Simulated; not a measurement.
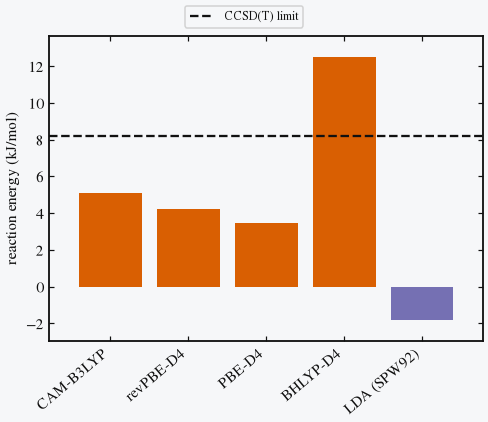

Electronic reaction energy of GeSiH₃OCl ([SiH3][O][Ge][Cl]) [singlet] + CH₄O (CO) → CH₃ClGeO (C[O][Ge][Cl]) [singlet] + SiH₄O (O[SiH3]) (SMILES in brackets) at several levels (functionals in def2-TZVPP unless a basis is named), isolated molecules at PBE0-D4 triple-zeta geometries, minima by their frequencies, no zero-point or thermal terms. The line is frozen-core CCSD(T) at the basis limit (MP2 extrapolated from triple and quadruple zeta, plus CCSD(T) less MP2 in a smaller set). No dispersion term is added to CAM-B3LYP.

**Which level comes closest to the line (CCSD(T) limit), and which misses most?**

Closest CAM-B3LYP (5.1 kJ/mol), against 8.2 kJ/mol; farthest LDA (SPW92) (−1.8 kJ/mol).

**Give the values.**

```tsv
level	kJ/mol	less CCSD(T) limit
CAM-B3LYP	5.1	−3.1
revPBE-D4	4.2	−4.0
PBE-D4	3.5	−4.7
BHLYP-D4	12.5	4.3
LDA (SPW92)	−1.8	−10.0
CCSD(T) limit	8.2	0.0
```

Known limits of this run: no scalar relativity up to krypton; outer-core shells are correlated without core-valence functions, which makes the correlated values less sure; one conformer of each flexible molecule.
